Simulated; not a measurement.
## Geometry relaxation, with input and output: Si3NH8

System: Si3NH8, multiplicity 2.
Method: r2SCAN/def2-SVP, UKS.

Figures and captions count atoms from 1; the log counts them from 0 in places.

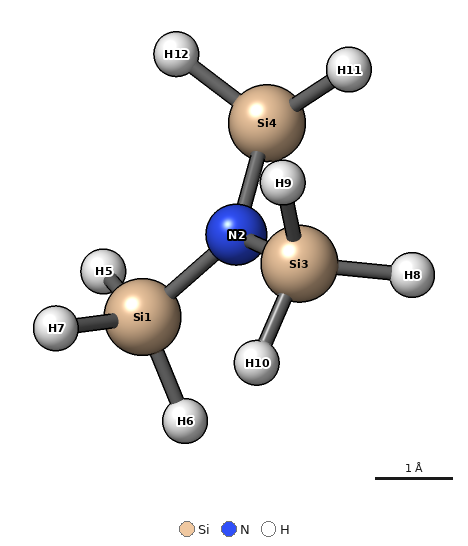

The starting structure (ball-and-stick view, seen at a tilt; atoms are numbered from 1 in the order of the input).

Input file:
```yaml
crystal:
  periodic: [false, false, false]
  atoms:
    - {symbol: Si, position_ang: [-0.519450, 1.440730, -0.815850]}
    - {symbol: "N", position_ang: [-0.000690, -0.000090, 0.000350]}
    - {symbol: Si, position_ang: [0.784860, 0.112060, 1.543580]}
    - {symbol: Si, position_ang: [-0.265590, -1.552910, -0.727470]}
    - {symbol: H, position_ang: [-1.148110, 1.019270, -2.096710]}
    - {symbol: H, position_ang: [-1.512750, 2.195720, -0.007190]}
    - {symbol: H, position_ang: [0.625850, 2.343510, -1.105390]}
    - {symbol: H, position_ang: [0.020170, -0.607680, 2.596110]}
    - {symbol: H, position_ang: [2.158120, -0.455830, 1.496860]}
    - {symbol: H, position_ang: [0.862760, 1.555850, 1.894200]}
    - {symbol: H, position_ang: [0.285610, -2.575110, 0.202450]}
    - {symbol: H, position_ang: [0.422990, -1.661990, -2.040670]}
basis:
  gaussian:
    orbitals: def2-SVP
magnetization:
  spin_polarized: true
  initial_magnetization: 1
hamiltonian:
  xc: r2scan
relax: {}
```

Hardware: 1 thread of Arm Neoverse V2, 24 GiB of memory available, shared host.

Run as:
```bash
dft run job.yaml --threads 1 --pin off --max-ram 3480MiB --events-out events.jsonl --progress --plain --runs-dir runs
```

The program's output:
```
The last accepted step is kept in runs//last_step.txt (removed where the run ends without a failure and the disk answers)
Functional definition: r2SCAN
  name "r2SCAN"
  parameter k0 = 0.174
  parameter k1 = 0.065
  parameter a1 = 4.9479
  exchange = r2scan_x(k0 = k0, k1 = k1, a1 = a1)
  correlation = r2scan_c
1224 factors; their error is unknown
mean field evaluation 1: about -25235.3029 eV, gradient 3.9e1 eV
mean field evaluation 2: about -25208.7397 eV, gradient 7.7e1 eV
mean field evaluation 4: about -25241.4904 eV, gradient 2.5e0 eV
mean field evaluation 8: about -25241.5307 eV, gradient 4.6e-2 eV
mean field evaluation 16: about -25241.4279 eV, gradient 6.3e-5 eV
mean field -25241.42788392 eV, -927.6053654798 hartree, gradient 6.3e-5 eV, S^2 0.752691; 0 other end points of the search recorded, 0 dependent functions left out
the calculation of the forces begins
reference -25241.42789750 eV, -927.6053659788 hartree; 29, 28 occupied and 79, 80 virtual orbitals, 1224 factors
relax step   1: F+E_penalty+E_count = -25241.42788392 eV  Δ(F+E_penalty+E_count) = +0.000e0 eV  max|allowed force component| = 5.244e-1 eV/Å  Δτ_max = 0.0000 Å  (30 SCF iters, accepted)
these checks for a lower state are left out or cut short: starts, cluster_reference, orbital_swaps, neighbouring_geometries, increment
1224 factors; their error is unknown
mean field -25241.45455711 eV, -927.6063457013 hartree, gradient 1.3e-5 eV, S^2 0.752715; 0 other end points of the search recorded, 0 dependent functions left out
[... from here on the field's lines of each further geometry are left out, up to the last ...]
relax step   2: F+E_penalty+E_count = -25241.45455711 eV  Δ(F+E_penalty+E_count) = -2.667e-2 eV  max|allowed force component| = 3.001e-1 eV/Å  Δτ_max = 0.0407 Å  (33 SCF iters, accepted)
relax step   3: F+E_penalty+E_count = -25241.46321467 eV  Δ(F+E_penalty+E_count) = -8.658e-3 eV  max|allowed force component| = 7.540e-2 eV/Å  Δτ_max = 0.0444 Å  (32 SCF iters, accepted)
relax step   4: F+E_penalty+E_count = -25241.46674433 eV  Δ(F+E_penalty+E_count) = -3.530e-3 eV  max|allowed force component| = 6.509e-2 eV/Å  Δτ_max = 0.1021 Å  (32 SCF iters, accepted)
relax step   5: F+E_penalty+E_count = -25241.46987135 eV  Δ(F+E_penalty+E_count) = -3.127e-3 eV  max|allowed force component| = 2.777e-2 eV/Å  Δτ_max = 0.1270 Å  (32 SCF iters, accepted)
relax step   6: F+E_penalty+E_count = -25241.46985846 eV  Δ(F+E_penalty+E_count) = +1.289e-5 eV  max|allowed force component| = 1.098e-1 eV/Å  Δτ_max = 0.1086 Å  (33 SCF iters, rejected (line search))
relax step   7: F+E_penalty+E_count = -25241.46998205 eV  Δ(F+E_penalty+E_count) = -1.107e-4 eV  max|allowed force component| = 9.037e-2 eV/Å  Δτ_max = 0.0543 Å  (32 SCF iters, accepted)
relax step   8: F+E_penalty+E_count = -25241.47062654 eV  Δ(F+E_penalty+E_count) = -6.445e-4 eV  max|allowed force component| = 2.201e-2 eV/Å  Δτ_max = 0.0353 Å  (32 SCF iters, accepted)
relax step   9: F+E_penalty+E_count = -25241.47069996 eV  Δ(F+E_penalty+E_count) = -7.341e-5 eV  max|allowed force component| = 1.147e-2 eV/Å  Δτ_max = 0.0063 Å  (27 SCF iters, accepted)
relax step  10: F+E_penalty+E_count = -25241.47080622 eV  Δ(F+E_penalty+E_count) = -1.063e-4 eV  max|allowed force component| = 3.440e-3 eV/Å  Δτ_max = 0.0166 Å  (27 SCF iters, accepted)
relax step  11: F+E_penalty+E_count = -25241.47092070 eV  Δ(F+E_penalty+E_count) = -1.145e-4 eV  max|allowed force component| = 1.390e-2 eV/Å  Δτ_max = 0.0484 Å  (32 SCF iters, accepted)
the calculation of the forces begins
reference -25241.47096164 eV, -927.6069485566 hartree; 29, 28 occupied and 79, 80 virtual orbitals, 1224 factors
relax step  12: F+E_penalty+E_count = -25241.47094805 eV  Δ(F+E_penalty+E_count) = -2.735e-5 eV  max|allowed force component| = 8.893e-3 eV/Å  Δτ_max = 0.0014 Å  (23 SCF iters, accepted)
1224 factors; their error is unknown
mean field evaluation 96: about -25241.5732 eV, gradient 6.5e-1 eV
```

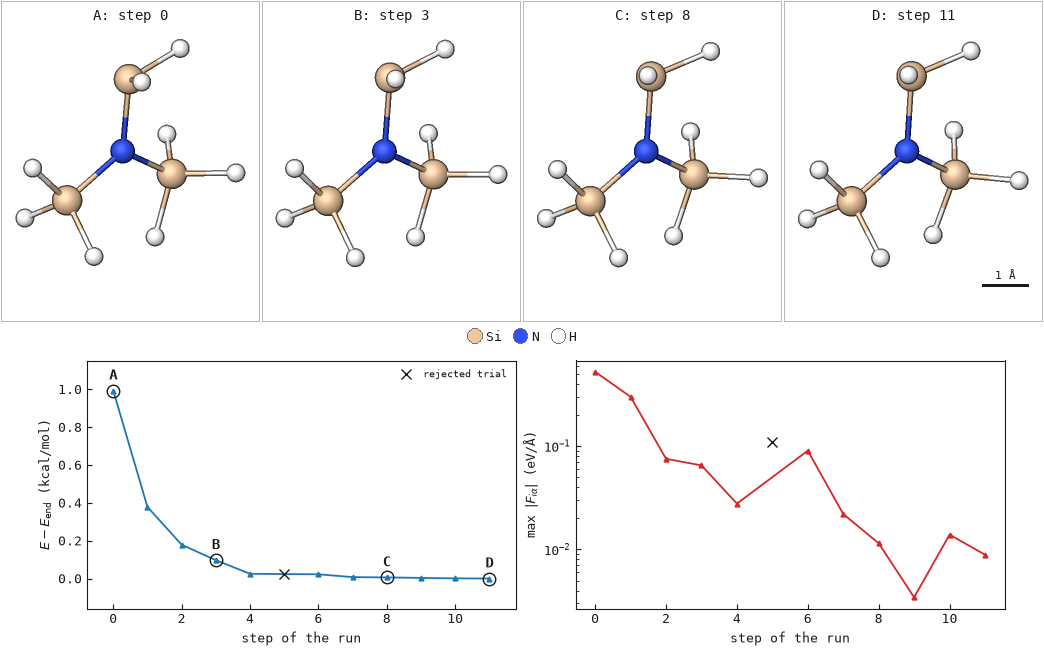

Frames of the relaxation (ball-and-stick view, seen at a tilt) above the curves, on which the letters mark them (the first geometry is step 0 here and step 1 in the log).

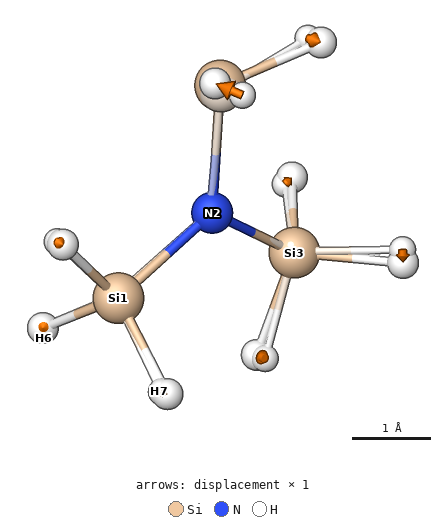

Start (faint) and end (solid) with the displacements as orange arrows, at true length (ball-and-stick view, seen at a tilt). The two geometries are laid on each other by the best rigid fit. H12 moves most after the best rigid fit: 0.39 Å. By element the largest moves are H 0.39 Å, Si 0.11 Å, N 0.03 Å. Among the contacts that change: N2–Si3 1.735 → 1.763 Å, Si4–H11 1.488 → 1.500 Å, Si1–H5 1.488 → 1.492 Å. Over 11 geometry steps the energy falls by 0.99 kcal/mol. The largest force component goes from 0.52 to 0.0089 eV/Å. The line search rejected the trial step at point 5 (counted from 0) and went back. (Atoms are counted from 1 in the order of the input.)

```
mean field -25241.47094805 eV, -927.6069480573 hartree, gradient 8.5e-5 eV, S^2 0.752718; 1 other end points of the search recorded, 0 dependent functions left out
the calculation of the forces begins
reference -25241.47096164 eV, -927.6069485566 hartree; 29, 28 occupied and 79, 80 virtual orbitals, 1224 factors
Total energy: -25241.47096164 eV, -927.6069485566 hartree
Atom 0 at    -0.463837     1.444713    -0.856033 Å, force     0.000042     0.000043    -0.001459 eV/Å
Atom 1 at     0.023817    -0.010382     0.007603 Å, force     0.002796    -0.002920     0.006150 eV/Å
Atom 2 at     0.782701     0.125918     1.592970 Å, force    -0.001804    -0.002573     0.001394 eV/Å
Atom 3 at    -0.324708    -1.605814    -0.646608 Å, force    -0.002916     0.008893     0.002716 eV/Å
Atom 4 at    -1.039763     1.023170    -2.166470 Å, force     0.000582    -0.000610     0.000380 eV/Å
Atom 5 at    -1.491675     2.215007    -0.092980 Å, force     0.000400    -0.000212     0.000580 eV/Å
Atom 6 at     0.709121     2.340112    -1.089351 Å, force    -0.000742    -0.000571    -0.000122 eV/Å
Atom 7 at     0.069478    -0.719638     2.596917 Å, force     0.003156     0.003454    -0.004723 eV/Å
Atom 8 at     2.214832    -0.296601     1.551710 Å, force    -0.004888     0.002521    -0.000064 eV/Å
Atom 9 at     0.703989     1.559136     2.007497 Å, force     0.000411    -0.004243    -0.001902 eV/Å
Atom 10 at     0.491661    -2.592502     0.135259 Å, force     0.002322    -0.002815     0.002533 eV/Å
Atom 11 at     0.038153    -1.669589    -2.100242 Å, force     0.000641    -0.000966    -0.005482 eV/Å
Dipole moment:     0.011917     0.050663     0.019232 e Å
```

Trajectory as extended XYZ (Å, eV, eV/Å), 12 frames, from step=1 to step=12:
```
12
Properties=species:S:1:pos:R:3:forces:R:3 step=1 energy=-25241.42788
Si   -0.5194    1.4407   -0.8158   -0.1710   0.4343  -0.3095
N    -0.0007   -0.0001    0.0003    0.0017  -0.0243  -0.0502
Si    0.7849    0.1121    1.5436    0.2496   0.0164   0.5244
Si   -0.2656   -1.5529   -0.7275   -0.2344  -0.4324  -0.1672
H    -1.1481    1.0193   -2.0967   -0.0511  -0.0137  -0.0966
H    -1.5128    2.1957   -0.0072   -0.0903   0.0725   0.0727
H     0.6259    2.3435   -1.1054    0.1036   0.0876  -0.0203
H     0.0202   -0.6077    2.5961   -0.0671  -0.0593   0.1019
H     2.1581   -0.4558    1.4969    0.1203  -0.0395  -0.0027
H     0.8628    1.5558    1.8942    0.0015   0.1200   0.0490
H     0.2856   -2.5751    0.2024    0.0725  -0.1468   0.1512
H     0.4230   -1.6620   -2.0407    0.0647  -0.0149  -0.2525
12
Properties=species:S:1:pos:R:3:forces:R:3 step=2 energy=-25241.45456
Si   -0.5201    1.4477   -0.8263   -0.0942   0.2652  -0.1646
N     0.0086   -0.0010   -0.0035    0.0139  -0.0169  -0.0334
Si    0.7881    0.1124    1.5574    0.1592   0.0244   0.3001
Si   -0.2615   -1.5667   -0.7299   -0.1337  -0.2530  -0.0943
H    -1.1541    1.0296   -2.1108   -0.0022  -0.0095  -0.0167
H    -1.5169    2.2039   -0.0126   -0.0209   0.0095   0.0216
H     0.6265    2.3585   -1.1142    0.0279   0.0158  -0.0048
H     0.0203   -0.6118    2.6123   -0.0242  -0.0211   0.0106
H     2.1693   -0.4504    1.5139    0.0232  -0.0103   0.0016
H     0.8610    1.5599    1.9162   -0.0119   0.0264   0.0071
H     0.2943   -2.5929    0.2075    0.0487  -0.0253   0.0222
H     0.3983   -1.6758   -2.0699    0.0142  -0.0053  -0.0494
12
Properties=species:S:1:pos:R:3:forces:R:3 step=3 energy=-25241.46321
Si   -0.5169    1.4584   -0.8365    0.0098   0.0060  -0.0018
N     0.0230   -0.0001   -0.0101   -0.0232  -0.0018  -0.0067
Si    0.7937    0.1135    1.5707    0.0078  -0.0037   0.0035
Si   -0.2781   -1.5794   -0.7250    0.0754  -0.0108   0.0232
H    -1.1502    1.0359   -2.1217    0.0089   0.0036   0.0113
H    -1.5182    2.2065   -0.0157    0.0146  -0.0063  -0.0156
H     0.6296    2.3733   -1.1238   -0.0143  -0.0095   0.0077
H     0.0165   -0.6224    2.6143    0.0039   0.0043  -0.0194
H     2.1794   -0.4446    1.5344   -0.0178   0.0149   0.0083
H     0.8501    1.5628    1.9347   -0.0033  -0.0213  -0.0047
H     0.3258   -2.5969    0.2000   -0.0118   0.0161  -0.0117
H     0.3592   -1.6935   -2.0811   -0.0500   0.0085   0.0059
12
Properties=species:S:1:pos:R:3:forces:R:3 step=4 energy=-25241.46674
Si   -0.5059    1.4506   -0.8415   -0.0072   0.0280  -0.0005
N     0.0186   -0.0025    0.0008    0.0613   0.0023   0.0651
Si    0.7912    0.1168    1.5827   -0.0273  -0.0031  -0.0363
Si   -0.2847   -1.5830   -0.7064   -0.0194  -0.0241   0.0293
H    -1.1155    1.0146   -2.1326   -0.0047   0.0178  -0.0020
H    -1.5199    2.2046   -0.0422    0.0117  -0.0048  -0.0193
H     0.6451    2.3641   -1.1155   -0.0106  -0.0124   0.0065
H     0.0185   -0.6267    2.6229   -0.0007  -0.0036  -0.0096
H     2.1808   -0.4296    1.5483   -0.0079   0.0089  -0.0004
H     0.8357    1.5649    1.9498   -0.0045  -0.0088  -0.0074
H     0.3870   -2.5953    0.1739    0.0133   0.0036  -0.0043
H     0.2629   -1.6650   -2.0999   -0.0041  -0.0037  -0.0211
12
Properties=species:S:1:pos:R:3:forces:R:3 step=5 energy=-25241.46987
Si   -0.4882    1.4435   -0.8462    0.0078   0.0140  -0.0078
N     0.0263   -0.0096    0.0047    0.0024   0.0199   0.0113
Si    0.7845    0.1220    1.5907    0.0007  -0.0074  -0.0035
Si   -0.3005   -1.5981   -0.6748    0.0278  -0.0103  -0.0146
H    -1.0813    1.0183   -2.1480   -0.0009  -0.0030   0.0011
H    -1.5109    2.2024   -0.0656   -0.0054  -0.0009   0.0054
H     0.6700    2.3523   -1.0989    0.0038  -0.0012   0.0011
H     0.0171   -0.6419    2.6198    0.0000  -0.0017  -0.0012
H     2.1850   -0.3957    1.5667   -0.0039   0.0035  -0.0009
H     0.7991    1.5691    1.9622   -0.0078  -0.0029  -0.0042
H     0.4761   -2.5911    0.1390   -0.0037  -0.0067   0.0076
H     0.1365   -1.6577   -2.1095   -0.0208  -0.0032   0.0056
12
Properties=species:S:1:pos:R:3:forces:R:3 step=6 energy=-25241.46986 accepted=F
Si   -0.4710    1.4413   -0.8506    0.0086  -0.0269   0.0063
N     0.0380   -0.0120    0.0057   -0.0172  -0.0136  -0.0333
Si    0.7811    0.1272    1.5979   -0.0008  -0.0006  -0.0028
Si   -0.3045   -1.6078   -0.6536    0.0382  -0.0147  -0.0334
H    -1.0524    1.0163   -2.1576    0.0033   0.0023  -0.0004
H    -1.5029    2.1970   -0.0790    0.0006   0.0076   0.0034
H     0.6921    2.3475   -1.0890   -0.0034   0.0070  -0.0014
H     0.0190   -0.6580    2.6152    0.0067  -0.0001  -0.0016
H     2.1921   -0.3621    1.5827   -0.0052   0.0067   0.0041
H     0.7595    1.5730    1.9746    0.0039  -0.0084   0.0011
H     0.5342   -2.5925    0.1156   -0.0313   0.0424  -0.0517
H     0.0286   -1.6564   -2.1216   -0.0034  -0.0016   0.1098
12
Properties=species:S:1:pos:R:3:forces:R:3 step=7 energy=-25241.46998
Si   -0.4779    1.4452   -0.8493   -0.0193  -0.0105   0.0102
N     0.0315   -0.0084    0.0045    0.0310  -0.0019  -0.0049
Si    0.7826    0.1237    1.5938   -0.0050   0.0133  -0.0088
Si   -0.2954   -1.6007   -0.6663   -0.0904  -0.0101   0.0315
H    -1.0676    1.0175   -2.1518    0.0040   0.0057  -0.0037
H    -1.5049    2.2022   -0.0713    0.0074   0.0007  -0.0039
H     0.6820    2.3528   -1.0965    0.0048   0.0027  -0.0022
H     0.0232   -0.6585    2.6149    0.0002  -0.0034  -0.0024
H     2.1908   -0.3718    1.5706    0.0045   0.0006   0.0032
H     0.7718    1.5689    1.9726   -0.0009  -0.0047   0.0017
H     0.4948   -2.5928    0.1336    0.0293   0.0003  -0.0059
H     0.0829   -1.6646   -2.1145    0.0344   0.0073  -0.0148
12
Properties=species:S:1:pos:R:3:forces:R:3 step=8 energy=-25241.47063
Si   -0.4721    1.4430   -0.8512   -0.0043  -0.0059   0.0046
N     0.0339   -0.0106    0.0045    0.0001  -0.0029  -0.0030
Si    0.7811    0.1252    1.5950   -0.0010   0.0072   0.0047
Si   -0.3075   -1.6051   -0.6549    0.0131  -0.0185  -0.0085
H    -1.0556    1.0171   -2.1569   -0.0012   0.0054  -0.0012
H    -1.5002    2.2016   -0.0764    0.0023   0.0016  -0.0054
H     0.6907    2.3486   -1.0930    0.0013   0.0021  -0.0007
H     0.0257   -0.6663    2.6119    0.0010  -0.0031  -0.0023
H     2.1939   -0.3578    1.5758    0.0011   0.0027  -0.0010
H     0.7558    1.5691    1.9774    0.0021  -0.0025   0.0013
H     0.5202   -2.5898    0.1204   -0.0119   0.0112  -0.0108
H     0.0478   -1.6615   -2.1123   -0.0026   0.0027   0.0220
12
Properties=species:S:1:pos:R:3:forces:R:3 step=9 energy=-25241.47070
Si   -0.4726    1.4429   -0.8513    0.0007  -0.0004  -0.0001
N     0.0329   -0.0109    0.0047   -0.0046   0.0015  -0.0037
Si    0.7813    0.1252    1.5946    0.0030   0.0020   0.0032
Si   -0.3080   -1.6055   -0.6552    0.0058  -0.0074  -0.0054
H    -1.0571    1.0194   -2.1573    0.0005  -0.0006   0.0000
H    -1.4998    2.2035   -0.0776   -0.0001  -0.0002   0.0004
H     0.6908    2.3479   -1.0934    0.0016  -0.0002   0.0001
H     0.0287   -0.6703    2.6106    0.0011  -0.0006  -0.0013
H     2.1952   -0.3544    1.5732    0.0008   0.0016  -0.0004
H     0.7544    1.5684    1.9791   -0.0015  -0.0015   0.0014
H     0.5148   -2.5908    0.1234   -0.0057   0.0060  -0.0057
H     0.0532   -1.6619   -2.1105   -0.0016  -0.0002   0.0115
12
Properties=species:S:1:pos:R:3:forces:R:3 step=10 energy=-25241.47081
Si   -0.4709    1.4436   -0.8524   -0.0009  -0.0012   0.0006
N     0.0297   -0.0106    0.0055    0.0001  -0.0014   0.0006
Si    0.7819    0.1253    1.5938   -0.0034  -0.0007   0.0004
Si   -0.3121   -1.6053   -0.6538   -0.0004   0.0015   0.0007
H    -1.0533    1.0204   -2.1595    0.0008   0.0003   0.0001
H    -1.4982    2.2066   -0.0812    0.0008   0.0003  -0.0006
H     0.6952    2.3459   -1.0922    0.0006   0.0002  -0.0004
H     0.0394   -0.6825    2.6075    0.0013  -0.0008  -0.0019
H     2.2002   -0.3407    1.5663    0.0023   0.0018  -0.0001
H     0.7423    1.5661    1.9861   -0.0001  -0.0001   0.0004
H     0.5066   -2.5912    0.1272   -0.0005   0.0000   0.0009
H     0.0532   -1.6642   -2.1073   -0.0003   0.0001  -0.0007
12
Properties=species:S:1:pos:R:3:forces:R:3 step=11 energy=-25241.47092
Si   -0.4640    1.4448   -0.8559    0.0001   0.0005  -0.0013
N     0.0236   -0.0104    0.0076    0.0023  -0.0050   0.0073
Si    0.7824    0.1257    1.5931    0.0008  -0.0009   0.0044
Si   -0.3245   -1.6061   -0.6464   -0.0065   0.0139   0.0064
H    -1.0393    1.0236   -2.1668    0.0001  -0.0009   0.0016
H    -1.4919    2.2152   -0.0929    0.0010  -0.0018  -0.0003
H     0.7089    2.3404   -1.0889   -0.0003  -0.0009   0.0003
H     0.0686   -0.7199    2.5976    0.0091   0.0111  -0.0124
H     2.2149   -0.2972    1.5514   -0.0131   0.0037   0.0017
H     0.7046    1.5597    2.0066   -0.0001  -0.0131  -0.0017
H     0.4929   -2.5921    0.1348    0.0047  -0.0064   0.0058
H     0.0375   -1.6702   -2.0999    0.0019  -0.0003  -0.0117
12
Properties=species:S:1:pos:R:3:forces:R:3 step=12 energy=-25241.47095
Si   -0.4638    1.4447   -0.8560    0.0000   0.0000  -0.0015
N     0.0238   -0.0104    0.0076    0.0028  -0.0029   0.0062
Si    0.7827    0.1259    1.5930   -0.0018  -0.0026   0.0014
Si   -0.3247   -1.6058   -0.6466   -0.0029   0.0089   0.0027
H    -1.0398    1.0232   -2.1665    0.0006  -0.0006   0.0004
H    -1.4917    2.2150   -0.0930    0.0004  -0.0002   0.0006
H     0.7091    2.3401   -1.0894   -0.0007  -0.0006  -0.0001
H     0.0695   -0.7196    2.5969    0.0032   0.0035  -0.0047
H     2.2148   -0.2966    1.5517   -0.0049   0.0025  -0.0001
H     0.7040    1.5591    2.0075    0.0004  -0.0042  -0.0019
H     0.4917   -2.5925    0.1353    0.0023  -0.0028   0.0025
H     0.0382   -1.6696   -2.1002    0.0006  -0.0010  -0.0055
```

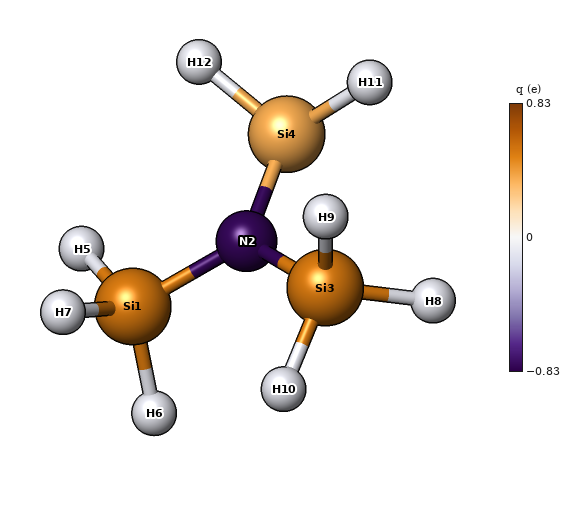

Mulliken charges, as the colour of each atom (ball-and-stick view, seen at a tilt; atoms are numbered from 1 in the order of the input). By element: Si +0.36 to +0.53, N −0.79 and H −0.09 to −0.07 e.

Results in brief:

```json
{"quantity": "outcome", "value": "converged"}
{"quantity": "total energy", "value": "−927.606949 hartree"}
{"quantity": "basis functions", "value": "108"}
{"quantity": "largest force", "value": "0.010 eV/Å"}
{"quantity": "⟨S²⟩", "value": "0.753"}
{"quantity": "SCF solution under orbital rotations", "value": "stable"}
{"quantity": "dipole moment", "value": "0.27 D"}
{"quantity": "wall time", "value": "2.9 min"}
{"quantity": "peak memory", "value": "0.23 GiB"}
```
